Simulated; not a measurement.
# La on Nb(110): the work function

The potential energy of an electron, averaged over planes parallel to the surface, for a clean slab of Nb(110) and one with La on its upper face (PBE). Zero is each slab's Fermi level.

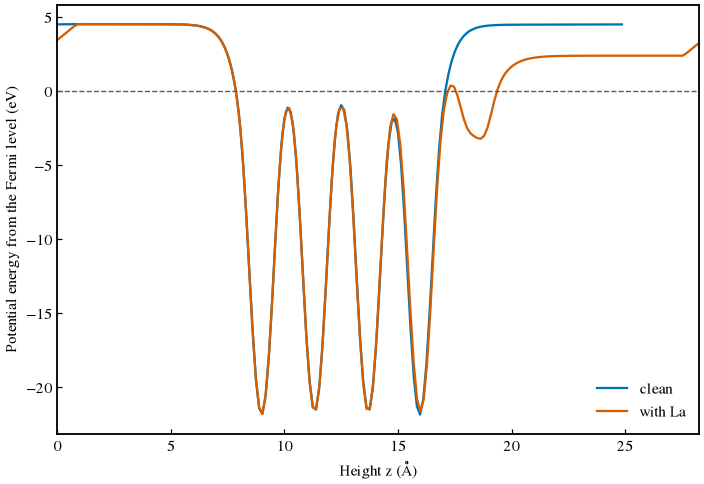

There is one La atom to 30.8 Å² of surface. La lowers the work function of the covered face from 4.49 to 2.40 eV; the bare lower face of the same slab stays at 4.52 eV. A drop means that the layer carries a dipole with its positive end outwards, of 0.36 e Å for each adsorbate. The slopes at the cell's edges are the counter-step of the dipole correction.

Values given without a source come from calculations.

What the underlying runs cost (PBE, cutoff 420 eV), all on 4 threads of Arm Neoverse V1, shared host:

| run | formula | atoms | k-mesh | wall time |
| --- | --- | --- | --- | --- |
| relaxation of atoms | Nb | 4 | 12×12×1 | 18 s |
| relaxation of atoms and DOS | LaNb16 | 17 | 6×6×1 | 11 min |
